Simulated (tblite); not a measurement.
Geometry relaxation, with input and output: C₆H₁₄OSi₂

C₆H₁₄OSi₂, computed with GFN2-xTB geometry optimisation, gas phase (tblite 0.8.0).

It belongs to a series of runs on one base structure; here: H on Si replaced by OCH3.

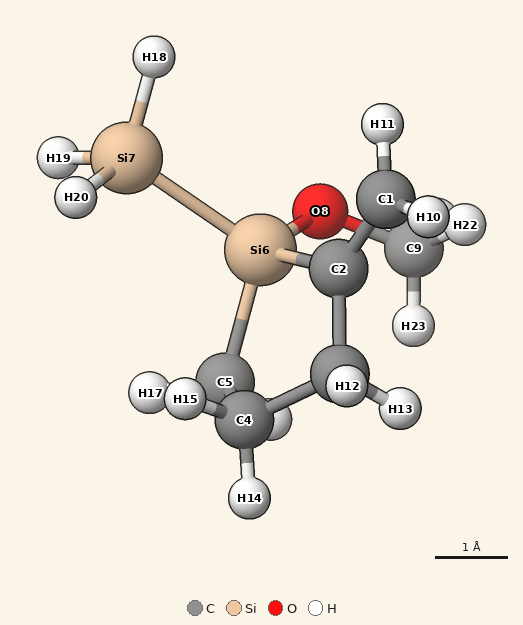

Figure 1. The input geometry (ball-and-stick view, seen at a tilt; atoms are numbered from 1 in the order of the input). Bond lengths as drawn: C–C 1.35 to 1.56 Å, C–H 1.08 to 1.11 Å, C–O 1.43 Å, C–Si 1.89 to 1.91 Å, H–Si 1.48 to 1.49 Å, O–Si 1.67 Å and Si–Si 2.31 Å.

Input:
```
{"job": {"kind": "relax", "xc": "GFN2-xTB", "basis": "xTB"}, "charge": 0, "multiplicity": 1}
C      0.022200    -1.244600     2.084800
C     -0.257100    -0.829300     0.828400
C     -1.157200    -1.546700    -0.141100
C     -1.764500    -0.496100    -1.119900
C     -0.640500     0.441200    -1.565500
Si     0.404300     0.735300     0.007500
Si    -0.332600     2.650100     1.071600
O      2.058100     0.723900    -0.249300
C      2.695100    -0.488600    -0.646400
H     -0.426900    -2.156900     2.484100
H      0.671500    -0.692000     2.747500
H     -1.974200    -2.081700     0.374500
H     -0.588500    -2.278300    -0.701900
H     -2.230600    -0.993500    -1.973500
H     -2.550700     0.077200    -0.594500
H     -0.020400    -0.046600    -2.316700
H     -1.035500     1.376100    -1.986000
H      0.273400     2.774900     2.428100
H      0.005500     3.861500     0.285100
H     -1.808600     2.609300     1.235800
H      3.739200    -0.254300    -0.843200
H      2.653400    -1.229600     0.154300
H      2.259800    -0.884300    -1.553800
```

The first line tells a small driver script what to run in tblite; the rest is the geometry in Å.

Launch command:
```bash
OMP_NUM_THREADS=1 python <driver script> task.json out
```

Log:
```
step      E/eV     max force
  0    -748.28406    1.491
  1    -748.34421    1.169
  2    -748.37362    0.333
  3    -748.39151    0.373
  4    -748.40213    0.243
  5    -748.40719    0.190
  6    -748.41369    0.211
  7    -748.42015    0.301
  8    -748.42544    0.208
  9    -748.42848    0.129
 10    -748.43095    0.123
 11    -748.43396    0.203
 12    -748.43761    0.224
 13    -748.44099    0.142
 14    -748.44341    0.098
 15    -748.44519    0.094
 16    -748.44689    0.106
 17    -748.44873    0.108
 18    -748.45079    0.104
 19    -748.45317    0.126
 20    -748.45588    0.131
 21    -748.45869    0.128
 22    -748.46122    0.133
 23    -748.46343    0.121
 24    -748.46571    0.110
 25    -748.46850    0.123
 26    -748.47190    0.141
 27    -748.47572    0.134
 28    -748.47929    0.132
 29    -748.48193    0.115
 30    -748.48369    0.088
 31    -748.48504    0.084
 32    -748.48638    0.098
 33    -748.48785    0.090
 34    -748.48922    0.107
 35    -748.49026    0.089
 36    -748.49100    0.054
 37    -748.49158    0.054
 38    -748.49213    0.051
 39    -748.49260    0.056
 40    -748.49297    0.039
 41    -748.49326    0.037
 42    -748.49355    0.043
 43    -748.49386    0.043
 44    -748.49416    0.042
 45    -748.49443    0.041
 46    -748.49469    0.048
 47    -748.49497    0.043
 48    -748.49531    0.039
 49    -748.49567    0.044
 50    -748.49599    0.039
 51    -748.49625    0.037
 52    -748.49645    0.036
 53    -748.49661    0.025
 54    -748.49675    0.023
 55    -748.49686    0.019
 56    -748.49695    0.024
 57    -748.49704    0.025
 58    -748.49713    0.021
 59    -748.49721    0.017
 60    -748.49727    0.016
 61    -748.49733    0.018
 62    -748.49738    0.021
 63    -748.49743    0.017
 64    -748.49747    0.015
 65    -748.49750    0.017
 66    -748.49753    0.014
 67    -748.49756    0.011
 68    -748.49758    0.009
```

Trajectory as extended XYZ (Å, eV, eV/Å), 5 of the 69 frames kept, from step=0 to step=68:
```
23
Properties=species:S:1:pos:R:3:forces:R:3 step=0 energy=-748.28406
C     0.0222   -1.2446    2.0848   -0.6820   0.0040  -1.3120
C    -0.2571   -0.8293    0.8284    0.4560  -0.5690   1.3010
C    -1.1572   -1.5467   -0.1411   -0.9150   0.4550   0.1820
C    -1.7645   -0.4961   -1.1199    0.1820  -0.1880   0.4110
C    -0.6405    0.4412   -1.5655    0.0020   0.1460   0.0920
Si    0.4043    0.7353    0.0075    0.3510   0.5910   0.0880
Si   -0.3326    2.6501    1.0716    0.3530   0.0930   0.1660
O     2.0581    0.7239   -0.2493   -0.6350  -0.7330  -0.0130
C     2.6951   -0.4886   -0.6464    0.2370   0.6660   0.3220
H    -0.4269   -2.1569    2.4841    0.2080   0.3080  -0.0690
H     0.6715   -0.6920    2.7475   -0.0760  -0.0560  -0.1710
H    -1.9742   -2.0817    0.3745    0.3080   0.1120  -0.1160
H    -0.5885   -2.2783   -0.7019    0.2090  -0.1300  -0.1680
H    -2.2306   -0.9935   -1.9735   -0.0030  -0.0170   0.0610
H    -2.5507    0.0772   -0.5945    0.3870  -0.2050  -0.1600
H    -0.0204   -0.0466   -2.3167   -0.1570   0.0150  -0.2270
H    -1.0355    1.3761   -1.9860    0.0740  -0.3910  -0.0320
H     0.2734    2.7749    2.4281   -0.2630   0.0680  -0.3890
H     0.0055    3.8615    0.2851   -0.1480  -0.2000   0.2550
H    -1.8086    2.6093    1.2358    0.3740   0.0440  -0.0310
H     3.7392   -0.2543   -0.8432    0.0920   0.0880   0.0060
H     2.6534   -1.2296    0.1543   -0.1510   0.0310  -0.0550
H     2.2598   -0.8843   -1.5538   -0.2010  -0.1330  -0.1410
23
Properties=species:S:1:pos:R:3:forces:R:3 step=17 energy=-748.44873
C    -0.0189   -1.2672    2.0464   -0.0170  -0.0410   0.0780
C    -0.2913   -0.8343    0.8259    0.0140  -0.0160  -0.0170
C    -1.1861   -1.5578   -0.1423   -0.0140  -0.0190   0.0050
C    -1.7667   -0.5296   -1.1149   -0.0490  -0.0060   0.0130
C    -0.6474    0.3969   -1.5883   -0.0090  -0.0060  -0.0020
Si    0.3628    0.7494    0.0048    0.0670   0.0540  -0.0010
Si   -0.2278    2.6899    1.0865    0.0340   0.0220   0.0240
O     1.9913    0.6874   -0.2023    0.0160  -0.0210  -0.0180
C     2.7035   -0.4471   -0.6257   -0.0180   0.0280   0.0080
H    -0.4355   -2.1783    2.4495   -0.0190  -0.0660  -0.0140
H     0.6392   -0.7291    2.7107   -0.0190   0.0400  -0.0500
H    -1.9753   -2.1115    0.3673   -0.0380  -0.0130   0.0350
H    -0.5819   -2.2850   -0.6955    0.0040   0.0300  -0.0330
H    -2.2746   -1.0215   -1.9462    0.0320  -0.0220  -0.0430
H    -2.5083    0.0725   -0.5866   -0.0390  -0.0040   0.0450
H    -0.0514   -0.0932   -2.3598    0.0330  -0.0610   0.0150
H    -1.0693    1.2885   -2.0483   -0.0170   0.0270  -0.0130
H     0.2924    2.8755    2.4473    0.0210  -0.0360  -0.1000
H     0.0364    3.9349    0.3562    0.0340  -0.0580   0.0140
H    -1.6871    2.6207    1.2330   -0.0140   0.0520   0.0230
H     3.7396   -0.1547   -0.8003   -0.0410   0.0270   0.0190
H     2.6690   -1.2254    0.1418   -0.0040   0.0490  -0.0170
H     2.2827   -0.8541   -1.5490    0.0430   0.0400   0.0300
23
Properties=species:S:1:pos:R:3:forces:R:3 step=34 energy=-748.48922
C    -0.0783   -1.3273    2.0307    0.0470  -0.0310   0.0230
C    -0.3512   -0.8770    0.8160   -0.0380  -0.0130  -0.0150
C    -1.2376   -1.6092   -0.1573   -0.0130   0.0010  -0.0090
C    -1.8373   -0.5789   -1.1158    0.0040  -0.0100  -0.0100
C    -0.6966    0.3202   -1.5901   -0.0030   0.0070  -0.0170
Si    0.2769    0.7325    0.0100    0.0440  -0.0430   0.0100
Si   -0.1354    2.7224    1.0753    0.0340  -0.0060   0.0150
O     1.9078    0.7528   -0.1753   -0.0240  -0.0590  -0.0390
C     2.7242   -0.3086   -0.5908   -0.0080   0.0220   0.0290
H    -0.4588   -2.2688    2.4029   -0.0240   0.0280   0.0030
H     0.5578   -0.7772    2.7061   -0.0050  -0.0050  -0.0110
H    -2.0063   -2.1912    0.3544   -0.0190   0.0230  -0.0020
H    -0.6247   -2.3082   -0.7376    0.0070   0.0060   0.0370
H    -2.3428   -1.0672   -1.9520    0.0140  -0.0180   0.0020
H    -2.5788    0.0242   -0.5849    0.0380  -0.0130   0.0080
H    -0.0679   -0.2372   -2.2883   -0.0020   0.0040  -0.0340
H    -1.0772    1.1830   -2.1320   -0.0430   0.0310  -0.0020
H     0.5136    2.8229    2.3856   -0.0020   0.0150  -0.0180
H     0.2408    3.9184    0.3182    0.0340  -0.0020  -0.0110
H    -1.5729    2.8538    1.3204   -0.0580   0.0020   0.0210
H     3.7440    0.0707   -0.6702   -0.0250  -0.0340  -0.0170
H     2.6910   -1.1175    0.1443    0.0120   0.0190  -0.0320
H     2.4048   -0.7055   -1.5597    0.0300   0.0760   0.0690
23
Properties=species:S:1:pos:R:3:forces:R:3 step=51 energy=-748.49625
C    -0.0896   -1.3406    2.0311   -0.0020  -0.0120   0.0040
C    -0.3659   -0.8944    0.8153    0.0020   0.0040  -0.0010
C    -1.2580   -1.6254   -0.1524    0.0040   0.0000   0.0060
C    -1.8430   -0.6020   -1.1273   -0.0100  -0.0130   0.0050
C    -0.7125    0.3146   -1.5954   -0.0190  -0.0040   0.0090
Si    0.2632    0.7127    0.0100    0.0090   0.0020  -0.0080
Si   -0.1141    2.7138    1.0709    0.0250   0.0020  -0.0010
O     1.8934    0.7590   -0.1569   -0.0040  -0.0230  -0.0010
C     2.7424   -0.2707   -0.5784   -0.0090   0.0020  -0.0140
H    -0.4892   -2.2700    2.4114    0.0040  -0.0080   0.0150
H     0.5566   -0.7949    2.7000   -0.0120  -0.0010  -0.0090
H    -2.0393   -2.1854    0.3649   -0.0140   0.0110  -0.0120
H    -0.6510   -2.3448   -0.7128    0.0060   0.0080   0.0060
H    -2.3350   -1.0984   -1.9663    0.0030  -0.0110  -0.0030
H    -2.5937   -0.0043   -0.6047    0.0040   0.0050  -0.0010
H    -0.0911   -0.2160   -2.3216    0.0010   0.0160   0.0170
H    -1.1174    1.1870   -2.1061    0.0040   0.0010  -0.0020
H     0.5574    2.8244    2.3679   -0.0010  -0.0030   0.0090
H     0.3099    3.8773    0.2880   -0.0080   0.0160  -0.0070
H    -1.5441    2.8971    1.3378   -0.0130  -0.0020  -0.0070
H     3.7555    0.1304   -0.6250   -0.0090  -0.0280   0.0150
H     2.7068   -1.1061    0.1258    0.0200   0.0300  -0.0090
H     2.4539   -0.6364   -1.5661    0.0190   0.0090  -0.0100
23
Properties=species:S:1:pos:R:3:forces:R:3 step=68 energy=-748.49758
C    -0.0961   -1.3454    2.0361   -0.0040  -0.0020   0.0020
C    -0.3747   -0.8978    0.8212    0.0020   0.0050   0.0020
C    -1.2673   -1.6276   -0.1472    0.0080  -0.0010   0.0020
C    -1.8477   -0.6084   -1.1292    0.0020  -0.0020   0.0040
C    -0.7209    0.3175   -1.5875   -0.0010   0.0000  -0.0020
Si    0.2625    0.7067    0.0148    0.0020   0.0030  -0.0020
Si   -0.1042    2.7155    1.0662    0.0050  -0.0010   0.0000
O     1.8913    0.7499   -0.1600    0.0010   0.0000  -0.0010
C     2.7542   -0.2658   -0.5855    0.0010   0.0000   0.0020
H    -0.4936   -2.2745    2.4198   -0.0040  -0.0030   0.0020
H     0.5506   -0.7984    2.7032   -0.0030  -0.0010  -0.0040
H    -2.0548   -2.1826    0.3664    0.0040   0.0050   0.0020
H    -0.6589   -2.3503   -0.7010    0.0020  -0.0040  -0.0050
H    -2.3256   -1.1103   -1.9734   -0.0050  -0.0010   0.0070
H    -2.6081   -0.0155   -0.6155    0.0000   0.0010  -0.0020
H    -0.0956   -0.2005   -2.3186   -0.0010  -0.0040   0.0000
H    -1.1296    1.1932   -2.0892    0.0020   0.0030  -0.0030
H     0.5631    2.8280    2.3655   -0.0020   0.0000   0.0030
H     0.3166    3.8810    0.2833   -0.0010  -0.0010  -0.0030
H    -1.5362    2.8983    1.3258   -0.0070   0.0020   0.0010
H     3.7656    0.1409   -0.6032    0.0040  -0.0030   0.0020
H     2.7149   -1.1120    0.1042   -0.0030  -0.0060  -0.0060
H     2.4899   -0.6150   -1.5859   -0.0010   0.0090   0.0000
```

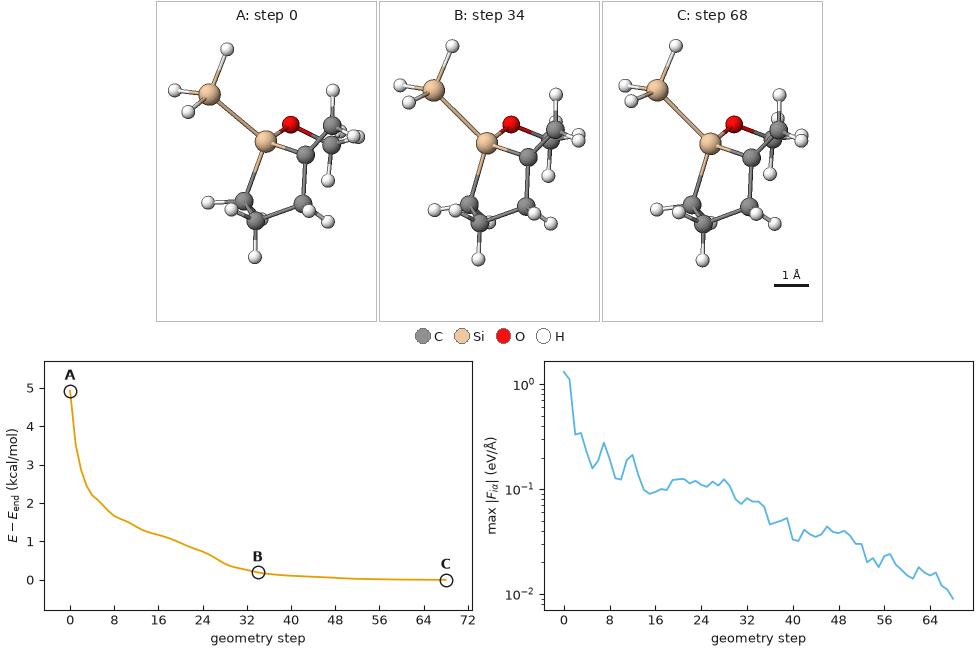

Figure 2. Frames of the relaxation (ball-and-stick view, seen at a tilt) above the curves, on which the letters mark them (steps are counted from 0).

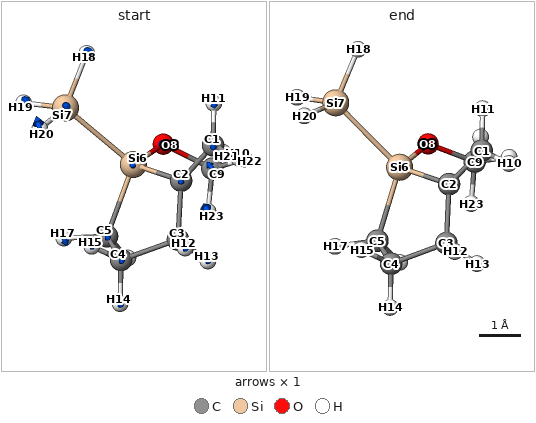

Figure 3. Before (left) and after (right) the relaxation, at one scale (ball-and-stick view, seen at a tilt). The blue arrows give the displacements, at true length. The energy falls by 4.92 kcal/mol in 68 geometry steps. Largest force component: 1.3 eV/Å at the start, 0.009 eV/Å at the end. H21 moves most after the best rigid fit: 0.46 Å. Largest moves by element: H 0.46 Å, Si 0.24 Å, C 0.24 Å, O 0.19 Å. Among the contacts that change: Si6–O8 1.674 → 1.639 Å, C3–C4 1.559 → 1.530 Å, C1–C2 1.352 → 1.324 Å, O8–C9 1.426 → 1.399 Å. Among the angles that change: Si7–Si6–O8 113.0° → 100.6°, Si6–O8–C9 119.3° → 128.8°, C5–Si6–Si7 109.4° → 118.5°. (Atoms are counted from 1 in the order of the input.)

Key numbers:

```json
{"quantity": "outcome", "value": "converged"}
{"quantity": "total energy", "value": "−748.4976 eV"}
{"quantity": "hardware", "value": "1 CPU thread, shared host"}
{"quantity": "wall time", "value": "0.63 s"}
{"quantity": "peak memory", "value": "0.18 GiB"}
```

Hardware: one thread of Arm Neoverse V2. The machine was shared with other jobs.
